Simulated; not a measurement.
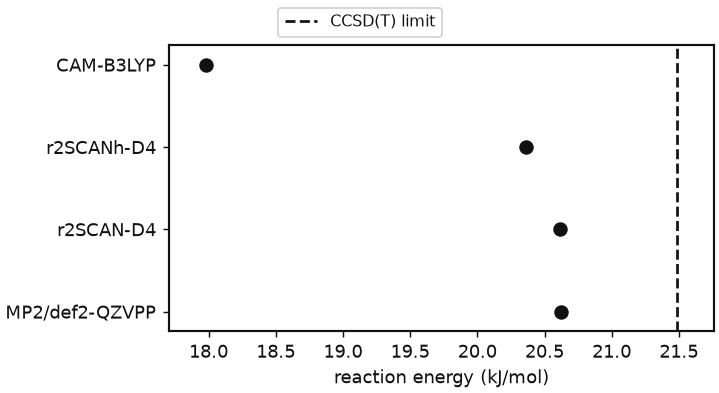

Electronic reaction energy of C₂H₆BFO₂ (CB(O)OCF) + NH₃ (N) → CH₆BNO (CB(N)O) + CH₃FO (OCF) (SMILES in brackets) at several levels (functionals in def2-TZVPP unless a basis is named), isolated molecules at PBE0-D4 triple-zeta geometries, minima by their frequencies, no zero-point or thermal terms. The line is frozen-core CCSD(T) at the basis limit (MP2 extrapolated from triple and quadruple zeta, plus CCSD(T) less MP2 in a smaller set). No dispersion term is added to CAM-B3LYP. The distance of MP2/def2-QZVPP to the limit includes basis error.

**What do zero-point energy and temperature add?**

Zero-point change 3.6 kJ/mol; at 298.15 K and 1 bar the CCSD(T) limit plus thermal terms gives an enthalpy of reaction of 22.5 and a free energy of 17.4 kJ/mol (harmonic PBE0-D4 modes, ideal gas).

**Give the values.**

```tsv
level	kJ/mol	less CCSD(T) limit
CAM-B3LYP	18.0	−3.5
r2SCANh-D4	20.4	−1.1
r2SCAN-D4	20.6	−0.9
MP2/def2-QZVPP	20.6	−0.9
CCSD(T) limit	21.5	0.0
```

Known limits of this run: one conformer of each flexible molecule.
